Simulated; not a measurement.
Run report: Fe2AgO2, geometry relaxation (part 1 of 4)

- system: Fe2AgO2 (10 atoms in the cell)
- method: DFT with PBE, PAW plane waves, Ueff = 2.98 eV on Fe d; Ueff = 4.09 eV on O p

The structure is a cell in which some sites were substituted by a generator. The run did not end well. Figures and captions count atoms from 1; the log counts them from 0 in places.

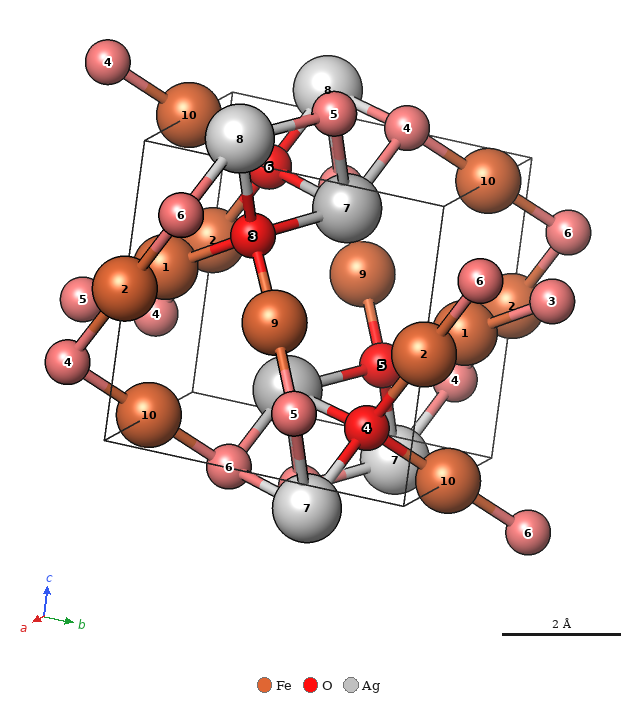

Figure 1. The input geometry (ball-and-stick view of the reduced cell, seen slightly off an axis; neighbours outside the cell are drawn fainter; atoms are numbered from 1 in the order of the input).

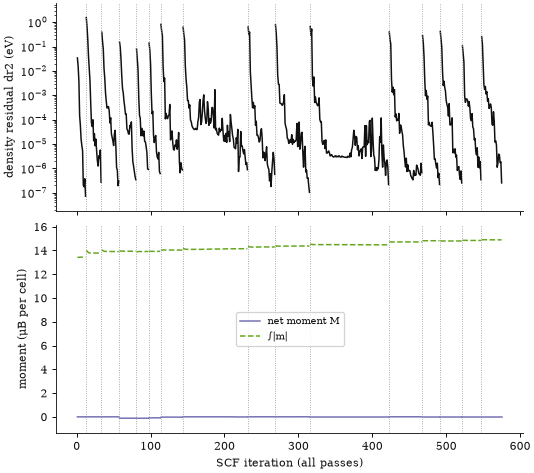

Figure 2. Convergence of the self-consistent field: density residual dr2 and magnetic moment against the SCF iteration. The dotted lines part the SCF passes of the relaxation: geometry steps, rejected trials and re-solves on a re-selected basis. The 16 passes take 12 to 107 iterations each, 575 in all. The net moment starts and ends at 0.0 μB per cell.

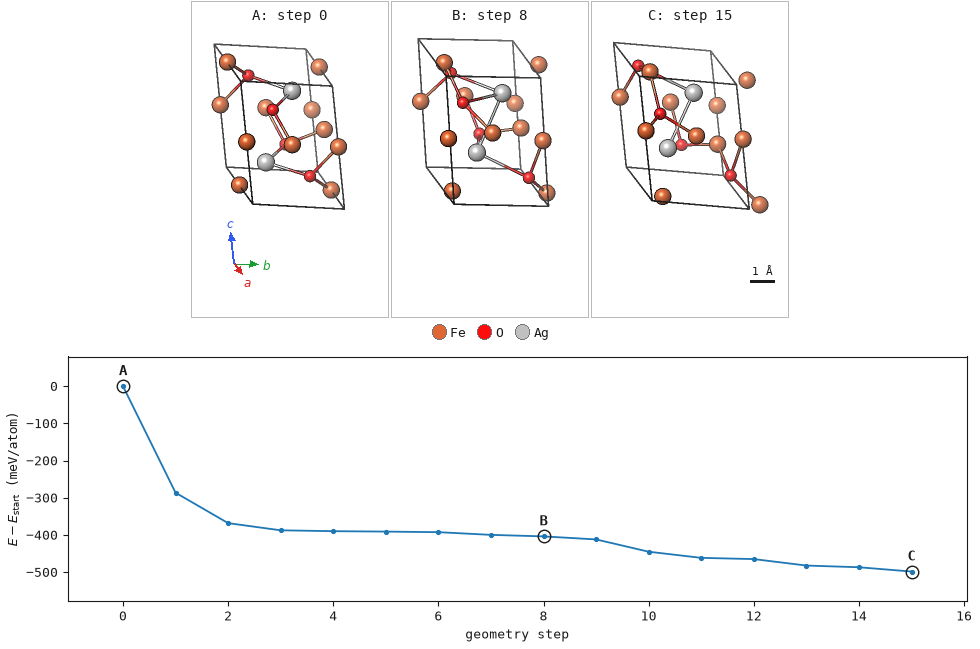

Figure 3. Frames of the relaxation (ball-and-stick view of the reduced cell, seen slightly off an axis) above the curves, on which the letters mark them (the first geometry is step 0 here and step 1 in the log).

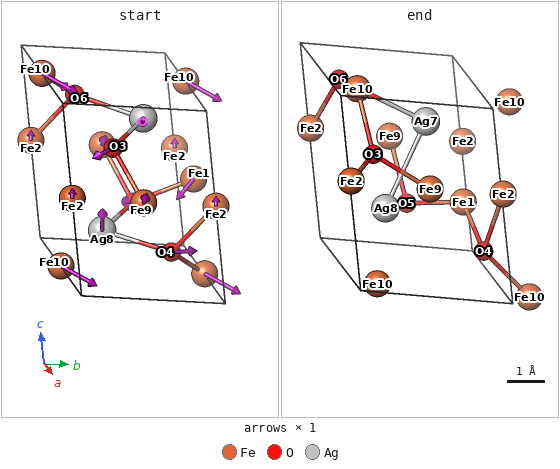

Figure 4. Before (left) and after (right) the relaxation, at one scale (ball-and-stick view of the reduced cell, seen slightly off an axis). The pink arrows give the displacements (without the part carried along by the change of the cell), at true length. The run was cut off at its time limit before the relaxation converged, so the last structure is only a point on the way. Over 15 geometry steps the energy falls by 498 meV per atom. Largest force component: 4.6 eV/Å at the start, 0.58 eV/Å at the end. Pressure: 35.50 GPa at the start and −1.33 GPa at the end. The largest move relative to the cell is that of Fe10, 1.24 Å. By element the largest moves are Fe 1.24 Å, Ag 0.88 Å, O 0.81 Å. The volume changes by +20.4 %, with a 5.332 → 5.849 Å (+9.7 %), b 5.359 → 5.920 Å (+10.5 %), c 5.363 → 5.420 Å (+1.1 %), α 90.4° → 92.0°, β 117.0° → 113.0°, γ 117.5° → 121.6°. Among the contacts that change: O3–Ag7 2.018 → 3.457 Å, O5–Ag8 2.004 → 3.114 Å, O3–Ag8 2.150 → 3.251 Å, O5–Fe10 3.174 → 2.091 Å. New bonds form: Fe1–O4 (2.78 → 2.09 Å), Fe2–O3 (2.81 → 2.14 Å), O3–Fe10 (2.91 → 1.99 Å), O5–Fe10 (3.17 → 2.09 Å). Bonds break: O3–Ag7 (2.02 → 3.46 Å), O3–Ag8 (2.15 → 3.25 Å), O4–Ag8 (2.05 → 2.97 Å), O5–Ag8 (2.00 → 3.11 Å). Among the angles that change: O4–Fe10–O6 179.6° → 100.8°, O3–Fe9–O5 178.2° → 132.6°, O5–Ag7–O6 96.7° → 67.3°. The space group stays P1 (No. 1). (Atoms are counted from 1 in the order of the input.)

The input that produced these results follows, with the program's output.

### Input
```yaml
crystal:
  lattice:
    - [2.479223, 3.804253, 2.846528]
    - [5.331861, 0.013612, -0.021401]
    - [-2.459718, 3.807023, -2.867094]
  atoms:
    - { symbol: Fe, position: [0.009885, 0.497733, 0.495396], spin: 4.0 }
    - { symbol: Fe, position: [0.999018, 0.003172, 0.507247], spin: -4.0 }
    - { symbol: O, position: [0.643886, 0.859769, 0.738871], spin: 0.0 }
    - { symbol: O, position: [0.250617, 0.633028, 0.146978], spin: 0.0 }
    - { symbol: O, position: [0.360193, 0.136041, 0.251772], spin: 0.0 }
    - { symbol: O, position: [0.751572, 0.368, 0.865413], spin: 0.0 }
    - { symbol: Ag, position: [0.38181, 0.74039, 0.86826], spin: 0.0 }
    - { symbol: Ag, position: [0.624501, 0.254506, 0.13025], spin: 0.0 }
    - { symbol: Fe, position: [0.50043, 0.994161, 0.501594], spin: 4.0 }
    - { symbol: Fe, position: [0.998915, 0.500745, 0.004905], spin: -4.0 }
kpoints:
  mp_grid: { grid: [4, 5, 4], shift: [0.0, 0.0, 0.0] }
magnetization:
  spin_polarized: true
scf:
  occupations: { method: cold, width: 0.0337 }
  lower_state_search: "off"
hamiltonian:
  pseudopotentials: { kind: paw }
  xc: pbe
  hubbard:
    projectors: all-electron-ortho-atomic
    sites:
      - { species: Fe, l: d, u_eff: 2.98 }
      - { species: O, l: p, u_eff: 4.09 }
basis:
  ecutwfc: 420
  fft_grid_basis: typed
relax:
  max_steps: 40
  cell: { p_target: 0.0 }
output:
  forces: true
  stress: true
  eigenvalues: true
  bader: false
  populations: true
  elf: true
  write_potential: true
  volumetric_format: npy
  dos:
    e_range: [-12, 8]
    de: 0.05
    projected: { site_lists: { Ag: [Ag], Fe: [Fe], O: [O] } }
checkpoint:
  read: saved_state
```

Launched with:
```bash
dft run input.yaml --threads 2 --pin off --max-ram 4096MiB --backend cpu --events-out ev --progress --plain --runs-dir out
```

### The program's output
```
Warning: checkpoint.read: basis.xc_grid differs: saved 1, current 2 (points along each axis for each point of the dense box; where the key is left out runs that use forces, runs that use the stress, dielectric runs by a finite field, finite-displacement phonons, runs of phonons.displacement_patterns under a GGA or a meta-GGA, phonons by method: dfpt, dielectric runs by the response, runs on support functions, runs on PAW files under a meta-GGA or a hybrid on one, runs at kind: all_electron or under a hybrid on a GGA, runs under a text's formulas of a gradient, and runs on PAW files that evaluate rPW86 or Becke's exchange or LYP's correlation can take a finer level, which can go by the root key accuracy; a number is taken as typed: the saved number, typed, holds this deck to the state's level, where the deck is accepted there); the SCF iterates at this deck's level from the saved density; a trajectory continued from that state goes on on another energy surface; basis.xc_grid: 1, typed and accepted, keeps it on the saved one
Fe: projections on atomic orbitals take those of the free atom [Ne] 3s2 3p6 3d6 4s2, of charge +0.00 (hamiltonian.pseudopotentials.projection_atoms); the dataset's partial waves leave at most 1.1e-6 of an orbital's norm unspanned inside its sphere
O: projections on atomic orbitals take those of the free atom [He] 2s2 2p4, of charge +0.00 (hamiltonian.pseudopotentials.projection_atoms); the dataset's partial waves leave at most 1.9e-8 of an orbital's norm unspanned inside its sphere
Ag: projections on atomic orbitals take those of the free atom [Ar 3d10] 4s2 4p6 4d10 5s1, of charge +0.00 (hamiltonian.pseudopotentials.projection_atoms); the dataset's partial waves leave at most 1.2e-5 of an orbital's norm unspanned inside its sphere
Engine: dft, aarch64-unknown-linux-gnu
Pseudopotentials: kind: paw
Pseudopotential: Fe, paw, valence charge 16, recommended cutoff 420 eV (normal), Fe.paw
Pseudopotential: O, paw, valence charge 6, recommended cutoff 420 eV (normal), O.paw
Pseudopotential: Ag, paw, valence charge 19, recommended cutoff 420 eV (normal), Ag.paw
Functional definition: PBE
  parameter kappa = 0.804
  parameter beta = 0.06672455060314922
  exchange = pbe_x(kappa = kappa, mu = beta*pi^2/3)
  correlation = pbe_c(beta = beta)
Crystal: 10 atoms, lattice volume = 116.337 Å³
Basis set: ecut = 420 eV, 2255 PW (Γ), exchange–correlation on 72×72×72 points (8 copies of the dense FFT grid, shifted against one another)
Bands: 86, of which v1, the nominal top of the filled ones, is band 63 counted from 1 (62 counted from 0)
Symmetry: 1 space group operations
Space group: P1 (ITA 1), of the structure as read, at distance tolerance 4.9e-5 Å
Magnetic group: BNS 1.1 (UNI 1), of the structure as read, at distance tolerance 4.9e-5 Å
k-points: 42 of 80 (time reversal used)
Non-local potential: Fe, projectors of the file, l = 0: 3, l = 1: 2, l = 2: 3, l = 3: 1
Non-local potential: O, projectors of the file, l = 0: 2, l = 1: 2, l = 2: 1
Non-local potential: Ag, projectors of the file, l = 0: 3, l = 1: 2, l = 2: 2, l = 3: 1
PAW form: soft (Blöchl's): semilocal exchange-correlation on the pseudo side does not see the compensation charge
PAW one-centre angular grid: Fe, 590 points (default); XC on 64 Gauss nodes
PAW one-centre angular grid: O, 110 points (default); XC on 64 Gauss nodes
PAW one-centre angular grid: Ag, 590 points (default); XC on 64 Gauss nodes
Initial density: read from a saved state, or passed on in memory by an earlier SCF of this step, an earlier step, the calling program or the single point that the run made first
Starting moments: Σ|m| = 16 μB on 4 of 10 sites; this step starts from the density that it was given
Initial wavefunctions: pseudopotential atomic-orbital guess
Functional: x = pbe(κ = 0.804, μ = 0.2195149727645171), c = pbe(β = 0.06672455060314922)
iter 1 solved again at ethr=2.75e-5 eV; its pass at ethr=3.10e-3 eV (dr2=3.47e-2 eV) is discarded
SCF iter   1: F=—  HF=-35349.970667 eV  |F-HF|=—  |Δ(HF+E_count)|=         —  Δρ=2.16e-2 (↑2.15e-2 ↓2.16e-2)  dr2=3.42e-2  dr2_m=3.83e-1  M=-0.004 μB ∫|m|=13.425 μB  β_m=1.00  ethr=2.75e-5  ⟨swp⟩=2.6  Hψ=36464  notcnv=0
preconditioner: auto → Resta (q_TF=auto, 2.765 Å⁻¹)  ε∞=7.2  [insulator: Δε(μ)=0.043 eV  Ē_g=12.216 eV  σ=0.034 eV  W_gap=0.73  n_scr=50 (ndim 8)  ℏωp=30.4 eV  f_vac=0.002  D(μ)=1.50/eV (n_scr^D=8)  ε∞_Penn≈7.2]
spin=Collinear: Resta preconditioning applied to the charge; magnetization (m = ρ↑ − ρ↓) channel mixes plain (no charge-response kernel on spin).
SCF iter   2: F=—  HF=-35352.066941 eV  |F-HF|=—  |Δ(HF+E_count)|=    2.10e0  S|Δr|=    0.00e0  Δρ=7.29e-3 (↑7.26e-3 ↓7.29e-3)  dr2=1.53e-2  dr2_m=1.43e-3  M=-0.003 μB ∫|m|=13.417 μB  β_m=0.30  ethr=2.71e-5  ⟨swp⟩=3.3  Hψ=16230  notcnv=0
SCF iter   3: F=—  HF=-35352.287243 eV  |F-HF|=—  |Δ(HF+E_count)|=   2.20e-1  S|Δr|=    0.00e0  Δρ=3.49e-3 (↑3.47e-3 ↓3.49e-3)  dr2=3.81e-3  dr2_m=6.76e-4  M=-0.003 μB ∫|m|=13.422 μB  β_m=1.00  ethr=1.21e-5  ⟨swp⟩=2.0  Hψ=12098  notcnv=0
SCF iter   4: F=—  HF=-35352.350330 eV  |F-HF|=—  |Δ(HF+E_count)|=   6.31e-2  S|Δr|=    0.00e0  Δρ=4.55e-4 (↑4.55e-4 ↓4.52e-4)  dr2=1.48e-4  dr2_m=2.75e-5  M=-0.003 μB ∫|m|=13.433 μB  β_m=1.00  ethr=3.03e-6  ⟨swp⟩=2.1  Hψ=13681  notcnv=0
SCF iter   5: F=—  HF=-35352.351452 eV  |F-HF|=—  |Δ(HF+E_count)|=   1.12e-3  S|Δr|=    0.00e0  Δρ=1.60e-4 (↑1.59e-4 ↓1.60e-4)  dr2=5.89e-5  dr2_m=9.22e-7  M=-0.003 μB ∫|m|=13.435 μB  β_m=1.00  ethr=1.17e-7  ⟨swp⟩=2.0  Hψ=10618  notcnv=0
SCF iter   6: F=—  HF=-35352.351526 eV  |F-HF|=—  |Δ(HF+E_count)|=   7.36e-5  S|Δr|=    0.00e0  Δρ=6.66e-5 (↑6.63e-5 ↓6.66e-5)  dr2=1.55e-5  dr2_m=2.63e-7  M=-0.003 μB ∫|m|=13.435 μB  β_m=0.30  ethr=4.68e-8  ⟨swp⟩=2.0  Hψ=10014  notcnv=0
Mixer restart at iter 6: flushing history
spin-set hold released at iteration 6 (site moments contracting): the magnetisation degrees of freedom join the quasi-Newton model from the next iteration; the mixer history was flushed
SCF iter   7: F=—  HF=-35352.351531 eV  |F-HF|=—  |Δ(HF+E_count)|=   4.58e-6  S|Δr|=    0.00e0  Δρ=4.88e-5 (↑4.84e-5 ↓4.88e-5)  dr2=8.65e-6  dr2_m=1.70e-7  M=-0.003 μB ∫|m|=13.435 μB  β_m=0.65  ethr=1.23e-8  ⟨swp⟩=1.0  Hψ=7224  notcnv=0
SCF iter   8: F=—  HF=-35352.351539 eV  |F-HF|=—  |Δ(HF+E_count)|=   8.03e-6  S|Δr|=    0.00e0  Δρ=4.14e-5 (↑4.14e-5 ↓3.85e-5)  dr2=5.33e-6  dr2_m=1.36e-7  M=-0.003 μB ∫|m|=13.435 μB  β_m=0.58  ethr=6.86e-9  ⟨swp⟩=2.0  Hψ=9158  notcnv=0
SCF iter   9: F=—  HF=-35352.351539 eV  |F-HF|=—  |Δ(HF+E_count)|=   5.81e-8  S|Δr|=    0.00e0  Δρ=1.28e-5 (↑1.28e-5 ↓1.16e-5)  dr2=2.02e-7  dr2_m=6.77e-8  M=-0.003 μB ∫|m|=13.435 μB  β_m=0.70  ethr=4.23e-9  ⟨swp⟩=2.0  Hψ=9059  notcnv=0
SCF iter  10: F=—  HF=-35352.351539 eV  |F-HF|=—  |Δ(HF+E_count)|=   3.12e-7  S|Δr|=    0.00e0  Δρ=9.43e-6 (↑9.43e-6 ↓8.94e-6)  dr2=1.76e-7  dr2_m=2.64e-8  M=-0.003 μB ∫|m|=13.435 μB  β_m=0.83  ethr=7.94e-11  ⟨swp⟩=7.9  Hψ=41726  notcnv=0
SCF iter  11: F=—  HF=-35352.351539 eV  |F-HF|=—  |Δ(HF+E_count)|=   2.39e-7  S|Δr|=    0.00e0  Δρ=1.15e-5 (↑1.15e-5 ↓1.08e-5)  dr2=3.75e-7  dr2_m=2.05e-8  M=-0.003 μB ∫|m|=13.435 μB  β_m=0.79  ethr=1.40e-10  ⟨swp⟩=2.0  Hψ=12344  notcnv=0
SCF iter  12: F=-35352.351539 eV  HF=-35352.351539 eV  |F-HF|=1.53e-10  |Δ(HF+E_count)|=   1.28e-7  S|Δr|=    0.00e0  Δρ=6.38e-6 (↑6.38e-6 ↓6.33e-6)  dr2=7.21e-8  dr2_m=1.18e-8  M=-0.003 μB ∫|m|=13.435 μB  ethr=7.94e-11  ⟨swp⟩=5.2  Hψ=39805  notcnv=0
SCF 1 converged in 12 iterations: F = -35352.351539 eV  dr2 = 7.21e-8
  greatest PAW one-centre occupation: 1.004 electrons in one spin orbital (limit 2), on the Fe atom at site 1 (counted from 0), in its partial waves of l = 1
relax step   1: F+E_penalty+E_count = -35352.35153934 eV  Δ(F+E_penalty+E_count) = +0.000e0 eV  max|allowed force component| = 4.638e0 eV/Å  Δτ_max = 0.0000 Å  P = +35.496 GPa  Ω = 116.337 Å³  (12 SCF iters, dr2 threshold 1.00e-7 eV, accepted)
Crystal: 10 atoms, lattice volume = 130.945 Å³
Basis set: ecut = 420 eV, 2567 PW (Γ), exchange–correlation on 72×72×72 points (8 copies of the dense FFT grid, shifted against one another)
Initial density: handed on by an earlier stage of this run
Initial wavefunctions: those handed on with the density
iter 1 solved again at ethr=1.22e-3 eV; its pass at ethr=3.10e-3 eV (dr2=1.54e0 eV) is discarded
```

Time and hardware: the run behind this (10 atoms in its input) was stopped at its time limit after 77 min of wall time on 2 threads of Arm Neoverse V1, with a peak memory of 2.5 GiB. The host was shared with other jobs. The program was a development build.
